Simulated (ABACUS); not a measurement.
## Band-structure run, with input and output: HfIn4SiO6 (part 1 of 2)

- system: HfIn4SiO6 (12 atoms in the cell)
- method: Kohn-Sham DFT of a periodic cell, LDA, PseudoDojo NC SR 0.4.1 LDA standard, no spin polarisation (ABACUS 3.10.1)

The structure was built on a prototype by a generator; it need not be a known phase. It belongs to a series of runs on one base structure; here: bands on the converged density.

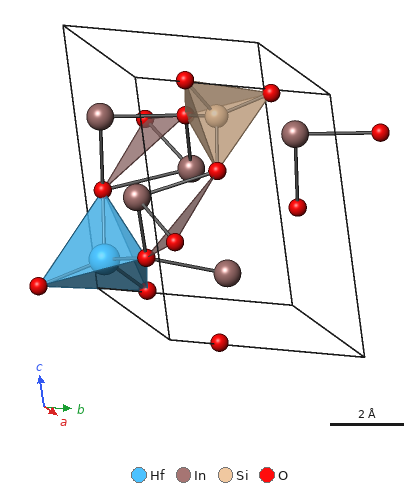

*The input geometry (polyhedral view of the cell of the calculation, seen slightly off an axis; polyhedra are completed across the faces of the cell). An atom can appear more than once, as a periodic image.*

Input
```
INPUT_PARAMETERS
suffix              HfIn4SiO6
calculation         nscf
basis_type          pw
pseudo_dir          ./
symmetry            -1
dft_functional      pz
ecutwfc             84.0
pseudo_rcut         7
nspin               1
nbands              69
ks_solver           dav
smearing_method     fd
smearing_sigma      0.00367493
scf_thr             1e-08
scf_nmax            100
mixing_type         broyden
mixing_beta         0.7
init_chg            file
pw_diag_thr         1e-07
out_band            1
kpar                4
```

File STRU
```
ATOMIC_SPECIES
Hf 178.4900 Hf.upf
In 114.8180 In.upf
Si 28.0850 Si.upf
O 15.9990 O.upf

LATTICE_CONSTANT
1.8897261246

LATTICE_VECTORS
5.6986700000 0.0038100000 0.0155900000
-0.7050600000 6.1081500000 -0.0057500000
-2.7371800000 -1.3955700000 6.6307600000

ATOMIC_POSITIONS
Direct

Hf
0.0
1
0.1179300000 0.0155600000 0.1329200000 1 1 1

In
0.0
4
0.3884200000 0.9990100000 0.7289100000 1 1 1
0.7586500000 0.0084200000 0.4958600000 1 1 1
0.2346100000 0.4884100000 0.5330000000 1 1 1
0.5964900000 0.4821100000 0.2052800000 1 1 1

Si
0.0
1
0.8677800000 0.4402900000 0.8554400000 1 1 1

O
0.0
6
0.5531600000 0.3873800000 0.7929000000 1 1 1
0.9345400000 0.3848300000 0.6559600000 1 1 1
0.9841400000 0.2621800000 0.0034700000 1 1 1
0.9908300000 0.6980600000 0.9845200000 1 1 1
0.0866500000 0.0649300000 0.3937400000 1 1 1
0.4868000000 0.1088300000 0.2179900000 1 1 1
```

File KPT
```
K_POINTS
11
Line
0.50000000 0.00000000 0.00000000 6 // X
0.00000000 0.00000000 0.00000000 6 // G
0.00000000 -0.50000000 0.00000000 1 // Y
0.50000000 -0.50000000 0.00000000 6 // L
0.00000000 0.00000000 0.00000000 6 // G
0.00000000 0.50000000 -0.50000000 1 // Z
0.50000000 0.50000000 -0.50000000 6 // N
0.00000000 0.00000000 0.00000000 6 // G
0.00000000 0.00000000 -0.50000000 1 // M
0.50000000 0.00000000 -0.50000000 6 // R
0.00000000 0.00000000 0.00000000 1 // G
```

Machine: 4 threads of Intel Xeon (Granite Rapids), 128 GiB of memory available, shared host.

Launch command:
```bash
OMP_NUM_THREADS=1 mpirun -np 4 abacus > log
```

Output
```
ABACUS v3.10.1

               Atomic-orbital Based Ab-initio Computation at UStc

 ------------------------------------------------------------------------------------

 READING GENERAL INFORMATION
                           global_out_dir = OUT.HfIn4SiO6/
                           global_in_card = INPUT
                               pseudo_dir = ./
                              orbital_dir =
                                    DSIZE = 4
                                    GSIZE = 1

 READING UNITCELL INFORMATION
                                    ntype = 4
                  lattice constant (Bohr) = 1.88973
              lattice constant (Angstrom) = 1

 READING ATOM TYPE 1
                               atom label = Hf
                      L=0, number of zeta = 1
                      L=1, number of zeta = 1
                      L=2, number of zeta = 1
             number of atom for this type = 1

 READING ATOM TYPE 2
                               atom label = In
                      L=0, number of zeta = 1
                      L=1, number of zeta = 1
                      L=2, number of zeta = 1
             number of atom for this type = 4

 READING ATOM TYPE 3
                               atom label = Si
                      L=0, number of zeta = 1
                      L=1, number of zeta = 1
                      L=2, number of zeta = 1
             number of atom for this type = 1

 READING ATOM TYPE 4
                               atom label = O
                      L=0, number of zeta = 1
                      L=1, number of zeta = 1
                      L=2, number of zeta = 1
             number of atom for this type = 6

                        TOTAL ATOM NUMBER = 12
DIRECT COORDINATES
    atom                   x                   y                   z     mag                  vx                  vy                  vz
taud_Hf1            0.1179300000        0.0155600000        0.1329200000  0.0000        0.0000000000        0.0000000000        0.0000000000
taud_In1            0.3884200000        0.9990100000        0.7289100000  0.0000        0.0000000000        0.0000000000        0.0000000000
taud_In2            0.7586500000        0.0084200000        0.4958600000  0.0000        0.0000000000        0.0000000000        0.0000000000
taud_In3            0.2346100000        0.4884100000        0.5330000000  0.0000        0.0000000000        0.0000000000        0.0000000000
taud_In4            0.5964900000        0.4821100000        0.2052800000  0.0000        0.0000000000        0.0000000000        0.0000000000
taud_Si1            0.8677800000        0.4402900000        0.8554400000  0.0000        0.0000000000        0.0000000000        0.0000000000
taud_O1            0.5531600000        0.3873800000        0.7929000000  0.0000        0.0000000000        0.0000000000        0.0000000000
taud_O2            0.9345400000        0.3848300000        0.6559600000  0.0000        0.0000000000        0.0000000000        0.0000000000
taud_O3            0.9841400000        0.2621800000        0.0034700000  0.0000        0.0000000000        0.0000000000        0.0000000000
taud_O4            0.9908300000        0.6980600000        0.9845200000  0.0000        0.0000000000        0.0000000000        0.0000000000
taud_O5            0.0866500000        0.0649300000        0.3937400000  0.0000        0.0000000000        0.0000000000        0.0000000000
taud_O6            0.4868000000        0.1088300000        0.2179900000  0.0000        0.0000000000        0.0000000000        0.0000000000

                          Volume (Bohr^3) = 1559.23
                             Volume (A^3) = 231.054

 Lattice vectors: (Cartesian coordinate: in unit of a_0)
             +5.69867            +0.00381            +0.01559
             -0.70506            +6.10815            -0.00575
             -2.73718            -1.39557            +6.63076
 Reciprocal vectors: (Cartesian coordinate: in unit of 2 pi/a_0)
            +0.175256          +0.0203019          +0.0766188
         -0.000203503           +0.163725           +0.034375
         -0.000412233        +9.42441e-05           +0.150662
 The esolver type has been set to : ksdft_pw

                PAO radial cut off (Bohr) = 7

 Read in pseudopotential file is Hf.upf
                     pseudopotential type = NC
          exchange-correlation functional = SLAPWNOGXNOGC
                 nonlocal core correction = 1
                        valence electrons = 12
                                     lmax = 3
                           number of zeta = 4
                     number of projectors = 8
                           L of projector = 0
                           L of projector = 0
                           L of projector = 1
                           L of projector = 1
                           L of projector = 2
                           L of projector = 2
                           L of projector = 3
                           L of projector = 3
 XC functional updated to : pz
          exchange-correlation functional = PZ
                PAO radial cut off (Bohr) = 7

 Read in pseudopotential file is In.upf
                     pseudopotential type = NC
          exchange-correlation functional = SLAPWNOGXNOGC
                 nonlocal core correction = 1
                        valence electrons = 13
                                     lmax = 2
                           number of zeta = 3
                     number of projectors = 6
                           L of projector = 0
                           L of projector = 0
                           L of projector = 1
                           L of projector = 1
                           L of projector = 2
                           L of projector = 2
 XC functional updated to : pz
          exchange-correlation functional = PZ
                PAO radial cut off (Bohr) = 7

 Read in pseudopotential file is Si.upf
                     pseudopotential type = NC
          exchange-correlation functional = SLAPWNOGXNOGC
                 nonlocal core correction = 1
                        valence electrons = 4
                                     lmax = 2
                           number of zeta = 2
                     number of projectors = 6
                           L of projector = 0
                           L of projector = 0
                           L of projector = 1
                           L of projector = 1
                           L of projector = 2
                           L of projector = 2
 XC functional updated to : pz
          exchange-correlation functional = PZ
                PAO radial cut off (Bohr) = 7

 Read in pseudopotential file is O.upf
                     pseudopotential type = NC
          exchange-correlation functional = SLA PW NOGXNOGC
                 nonlocal core correction = 1
                        valence electrons = 6
                                     lmax = 2
                           number of zeta = 2
                     number of projectors = 5
                           L of projector = 0
                           L of projector = 0
                           L of projector = 1
                           L of projector = 1
                           L of projector = 2
 XC functional updated to : pz
          exchange-correlation functional = PZ
     initial pseudo atomic orbital number = 74

 SETUP THE ELECTRONS NUMBER
            electron number of element Hf = 12
      total electron number of element Hf = 12
            electron number of element In = 13
      total electron number of element In = 52
            electron number of element Si = 4
      total electron number of element Si = 4
             electron number of element O = 6
       total electron number of element O = 36
            AUTOSET number of electrons:  = 104
                           occupied bands = 52
                                   NBANDS = 69
                                   NLOCAL = 108

%%%%%%%%%%%%%%%%%%%%%%%%%%%%%%%%%%%%%%%%%%%%%%%%%%%%%%%%%%%%%%%%%%%%%%%%%%%%%%%%%%%%%%%%%%%%%%%%%%%%%%%%%%
 Warning: the number of valence electrons in pseudopotential > 4 for Hf: [Xe] 4f14 5d2 6s2
 Warning: the number of valence electrons in pseudopotential > 3 for In: [Kr] 4d10 5s2 5p1
 Pseudopotentials with additional electrons can yield (more) accurate outcomes, but may be less efficient.
 If you're confident that your chosen pseudopotential is appropriate, you can safely ignore this warning.
%%%%%%%%%%%%%%%%%%%%%%%%%%%%%%%%%%%%%%%%%%%%%%%%%%%%%%%%%%%%%%%%%%%%%%%%%%%%%%%%%%%%%%%%%%%%%%%%%%%%%%%%%%

 SETUP THE PLANE WAVE BASIS
 energy cutoff for charge/potential (unit:Ry) = 336
            fft grid for charge/potential = [ 64, 72, 81 ]
                        fft grid division = [ 1, 1, 1 ]
        big fft grid for charge/potential = [ 64, 72, 81 ]
                                     nbxx = 373248
                                     nrxx = 373248

 SETUP PLANE WAVES FOR CHARGE/POTENTIAL
                    number of plane waves = 162221
                         number of sticks = 3321

 PARALLEL PW FOR CHARGE/POTENTIAL
     PROC   COLUMNS(POT)             PW
        1           3321         162221
 --------------- sum -------------------
        1           3321         162221
                            number of |g| = 81108
                                  max |g| = 30.3932
                                  min |g| = 0

----------- Double Check Mixing Parameters Begin ------------
mixing_type: broyden
mixing_beta: 0.7
mixing_gg0: 1
mixing_gg0_min: 0.1
mixing_ndim: 8
----------- Double Check Mixing Parameters End ------------

 SETUP K-POINTS
                                    nspin = 1
                                   nkstot = 46
K-POINTS DIRECT COORDINATES
 KPOINTS    DIRECT_X    DIRECT_Y    DIRECT_Z  WEIGHT
       1  0.50000000  0.00000000  0.00000000  1.0000
       2  0.41666667  0.00000000  0.00000000  1.0000
       3  0.33333333  0.00000000  0.00000000  1.0000
       4  0.25000000  0.00000000  0.00000000  1.0000
       5  0.16666667  0.00000000  0.00000000  1.0000
       6  0.08333333  0.00000000  0.00000000  1.0000
       7  0.00000000  0.00000000  0.00000000  1.0000
       8  0.00000000 -0.08333333  0.00000000  1.0000
       9  0.00000000 -0.16666667  0.00000000  1.0000
      10  0.00000000 -0.25000000  0.00000000  1.0000
      11  0.00000000 -0.33333333  0.00000000  1.0000
      12  0.00000000 -0.41666667  0.00000000  1.0000
      13  0.00000000 -0.50000000  0.00000000  1.0000
      14  0.50000000 -0.50000000  0.00000000  1.0000
      15  0.41666667 -0.41666667  0.00000000  1.0000
      16  0.33333333 -0.33333333  0.00000000  1.0000
      17  0.25000000 -0.25000000  0.00000000  1.0000
      18  0.16666667 -0.16666667  0.00000000  1.0000
      19  0.08333333 -0.08333333  0.00000000  1.0000
      20  0.00000000  0.00000000  0.00000000  1.0000
      21  0.00000000  0.08333333 -0.08333333  1.0000
      22  0.00000000  0.16666667 -0.16666667  1.0000
      23  0.00000000  0.25000000 -0.25000000  1.0000
      24  0.00000000  0.33333333 -0.33333333  1.0000
      25  0.00000000  0.41666667 -0.41666667  1.0000
      26  0.00000000  0.50000000 -0.50000000  1.0000
      27  0.50000000  0.50000000 -0.50000000  1.0000
      28  0.41666667  0.41666667 -0.41666667  1.0000
      29  0.33333333  0.33333333 -0.33333333  1.0000
      30  0.25000000  0.25000000 -0.25000000  1.0000
[... 16 further k points ...]

           k-point number in this process = 12
       minimum distributed K point number = 11

[... K-POINTS CARTESIAN COORDINATES: 12 rows ...]

[... K-POINTS DIRECT COORDINATES: 12 rows ...]

 SETUP PLANE WAVES FOR WAVE FUNCTIONS
     energy cutoff for wavefunc (unit:Ry) = 84
              fft grid for wave functions = [ 64, 72, 81 ]
                    number of plane waves = 22481
                         number of sticks = 895

 PARALLEL PW FOR WAVE FUNCTIONS
     PROC   COLUMNS(POT)             PW
        1            895          22481
 --------------- sum -------------------
        1            895          22481

 SETUP NONLOCAL PSEUDOPOTENTIALS IN PLANE WAVE BASIS
 Hf non-local projectors:
 projector 1 L=0
 projector 2 L=0
 projector 3 L=1
 projector 4 L=1
 projector 5 L=2
 projector 6 L=2
 projector 7 L=3
 projector 8 L=3
 In non-local projectors:
 projector 1 L=0
 projector 2 L=0
 projector 3 L=1
 projector 4 L=1
 projector 5 L=2
 projector 6 L=2
 Si non-local projectors:
 projector 1 L=0
 projector 2 L=0
 projector 3 L=1
 projector 4 L=1
 projector 5 L=2
 projector 6 L=2
 O non-local projectors:
 projector 1 L=0
 projector 2 L=0
 projector 3 L=1
 projector 4 L=1
 projector 5 L=2
      TOTAL NUMBER OF NONLOCAL PROJECTORS = 200

 Init Non-Local PseudoPotential table :
 Init Non-Local-Pseudopotential done.

                                     npwx = 20293

 Make real space PAO into reciprocal space.
       max mesh points in Pseudopotential = 701
     dq(describe PAO in reciprocal space) = 0.01
                                    max q = 1104

 number of pseudo atomic orbitals for Hf is 4
WARNING: norm of atomic wavefunction # 3 of atomic type Hf is 0.996547, renormalized
WARNING: norm of atomic wavefunction # 4 of atomic type Hf is 0.993612, renormalized

 number of pseudo atomic orbitals for In is 3
WARNING: norm of atomic wavefunction # 2 of atomic type In is 0.999359, renormalized
WARNING: norm of atomic wavefunction # 3 of atomic type In is 0.981342, renormalized

 number of pseudo atomic orbitals for Si is 2
WARNING: norm of atomic wavefunction # 1 of atomic type Si is 0.999877, renormalized
WARNING: norm of atomic wavefunction # 2 of atomic type Si is 0.996323, renormalized

 number of pseudo atomic orbitals for O is 2
WARNING: norm of atomic wavefunction # 2 of atomic type O is 0.99998, renormalized

 -------------------------------------------
 NONSELF-CONSISTENT
 -------------------------------------------

                                 init_chg = file
 try to read charge from file
 Read in the charge density: OUT.HfIn4SiO6//HfIn4SiO6-CHARGE-DENSITY.restart

 PW ALGORITHM --------------- ION=   1  ELEC=   1--------------------------------

 k(1/46) Iter steps (avg)=20 threshold=1e-07

 k(2/46) Iter steps (avg)=18 threshold=1e-07
 k(3/46) Iter steps (avg)=17 threshold=1e-07
 k(4/46) Iter steps (avg)=17 threshold=1e-07

 k(5/46) Iter steps (avg)=14 threshold=1e-07

 k(6/46) Iter steps (avg)=15 threshold=1e-07

 k(7/46) Iter steps (avg)=16 threshold=1e-07
 k(8/46) Iter steps (avg)=17 threshold=1e-07
 k(9/46) Iter steps (avg)=15 threshold=1e-07
 k(10/46) Iter steps (avg)=15 threshold=1e-07
 k(11/46) Iter steps (avg)=15 threshold=1e-07
 k(12/46) Iter steps (avg)=18 threshold=1e-07
[... levels at 12 k points of this process ...]

 Density error is 0.00000000000
                          Error Threshold = 1.00000000000e-07
----------------------------------------------------------
     Energy           Rydberg                 eV
----------------------------------------------------------
 E_KohnSham     -850.0436962515      -11565.4378180023
 E_KS(sigma->0) -850.0436960443      -11565.4378151820
 E_Harris       -850.0436962515      -11565.4378180023
 E_band         -42.0375105980       -571.9496738685
 E_one_elec     -331.4016292675      -4508.9504845215
 E_Hartree      229.4032026126       3121.1906949794
 E_xc           -238.3836055668      -3243.3753454932
 E_Ewald        -509.6616636152      -6934.3026773264
 E_entropy(-TS) -0.0000004146        -0.0000056405
 E_descf        0.0000000000         0.0000000000
 E_exx          0.0000000000         0.0000000000
 E_Fermi        0.5359730298         7.2922871801
----------------------------------------------------------

 charge density convergence is achieved
 final etot is -11565.437818 eV
 EFERMI = 7.2922871801 eV
```

Time and hardware: the ABACUS run behind this (12 atoms in its input, one SCF iteration) took 1.7 min of wall time on 4 MPI ranks of Intel Xeon 6975P-C (Granite Rapids). The machine was shared with other jobs, which can slow a run.
